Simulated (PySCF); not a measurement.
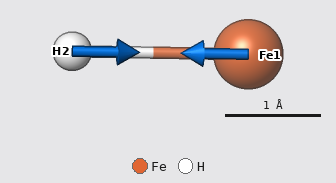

A relaxation of FeH (multiplicity 4). The starting structure is drawn; blue arrows show the displacements, 5 times their true length. The two geometries are superimposed by the best rigid fit.

The picture is a ball-and-stick view, seen from a free direction.

The start comes from GFN2-xTB. Its atoms were then displaced at random by about 0.03 Å.

Theory: PBE0-D3(BJ)/def2-SVP geometry optimisation, gas phase (PySCF). 

**What happened in the run?**

The largest moves after the best rigid fit, 0.15 Å, are those of Fe1 and H2. Largest moves by element: Fe 0.15 Å, H 0.15 Å. Some distances before and after: Fe1–H2 1.869 → 1.578 Å. After 5 geometry steps the energy has fallen by 6.96 kcal/mol. The run took 8.8 s on 1 thread of Arm Neoverse V1 (shared host).
